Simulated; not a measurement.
## Electronic structure of AlH2N···CH4 in real space

```tsv
atom	x (Å)	y (Å)	z (Å)
Al	-1.1735	-0.2383	-1.1509
C	0.7222	0.5636	1.2373
N	-0.5140	-1.3707	-2.1102
H	0.9377	-0.1813	0.4649
H	-2.1366	0.8095	-0.5122
H	1.5770	0.6071	1.9124
H	0.5741	1.5463	0.7881
H	-0.1646	0.2787	1.8046
H	0.1776	-2.0150	-2.4339
```

The product side of a reaction path; geometry: PBE0-D4/def2-TZVP.

Theory: RKS PBE0-D4/def2-TZVPP.

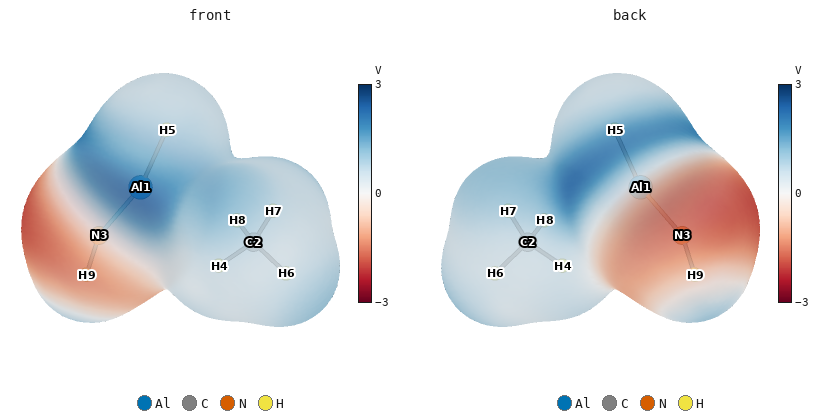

Figure 1. The electrostatic potential painted on the density surface at 0.002 e/bohr³, seen from the front and from behind; the colour scale runs from red (negative) to blue (positive).

Which sites attract a positive test charge, and which a negative one?

A positive charge is drawn to the negative regions and a negative charge to the positive ones. The most negative region (about −2.0 V, or −46 kcal/mol for a unit charge) lies over N3, the most positive (about +2.3 V, or +53 kcal/mol for a unit charge) over Al1. N3 is a likely acceptor of a hydrogen bond.

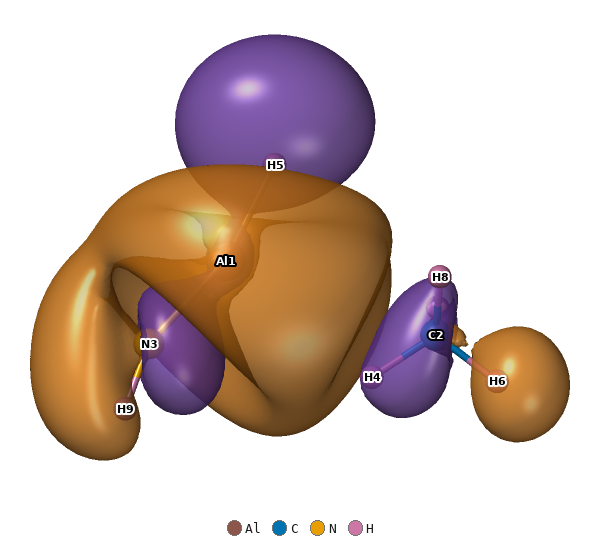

Figure 2. The LUMO at ±0.05 Å⁻³ᐟ² (orange and purple are the two phases), seen at an oblique angle.

Describe this orbital and give its energy.

Its weight (Hirshfeld) is mainly on Al1 (about 55 %), H5 (about 15 %) and N3 (about 15 %). Its energy is −1.06 eV.

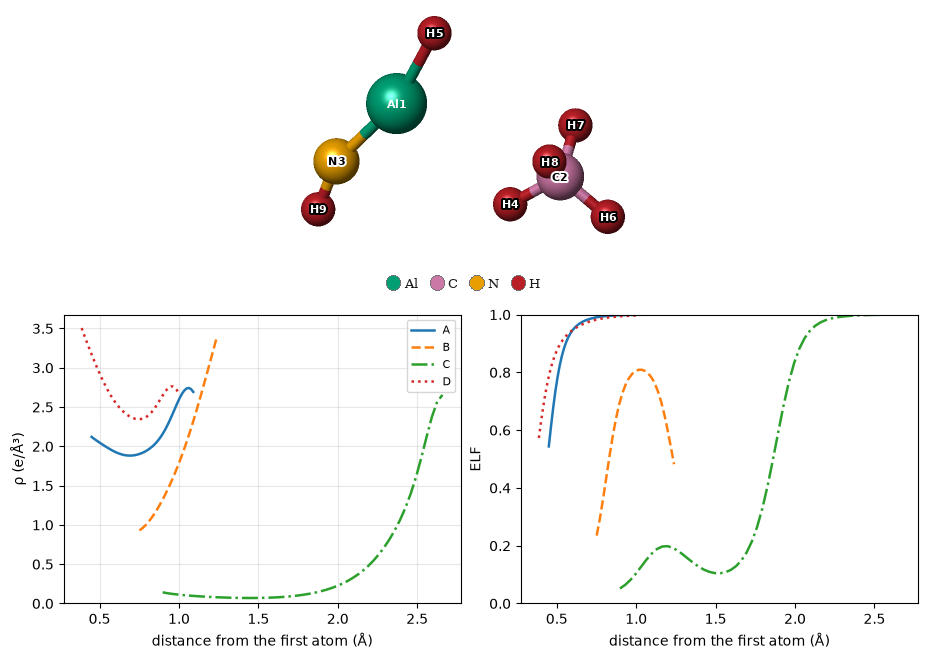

Figure 3. Total electron density and ELF along straight lines between neighbouring atoms. The curves leave out the atomic cores. The structure is drawn too.

Which curve belongs to which contact (Al–H, Al–N, C–H and N–H)? The first atom named is at distance zero.

Curve A: C–H (1.09 Å): ρ is about 2 e/Å³ halfway; the ELF climbs to about 1 towards the hydrogen, as it does in any bond to H (an ordinary covalent bond to hydrogen). Curve B: Al–N (1.62 Å): the density is about 1 e/Å³ at the midpoint; the ELF peaks at about 0.80 in the valence shell of N, 0.6 Å from its nucleus, and is about 0.45 at the midpoint. Curve C: Al1···H4 (2.66 Å): the density falls to about 0.07 e/Å³ on the way; the ELF climbs to about 1 towards the hydrogen. Curve D: N–H (1.00 Å): ρ at the midpoint is about 2.9 e/Å³; the ELF climbs to about 1 towards the hydrogen; an ordinary covalent bond to hydrogen.

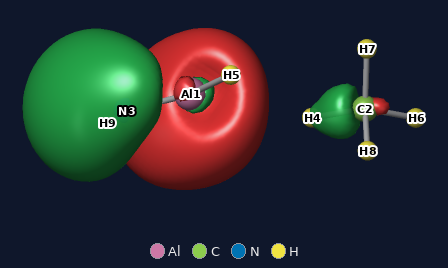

Figure 4. The HOMO−1 at ±0.08 Å⁻³ᐟ² (green and red are the two phases), seen from one side.

What is the character of this orbital?

It lies mainly on N3 (about 70 %) and Al1 (about 25 %). Its energy is −6.38 eV.

Time and hardware: the PBE0-D4/def2-TZVPP run behind this (9 atoms in its input) took 1.9 s of wall time on 2 threads of Arm Neoverse V2. Command: `dft run in.yaml --threads 2 --pin off --events-out ev --progress --plain --max-ram 4352MiB`. The host was shared, and the program was a development build.
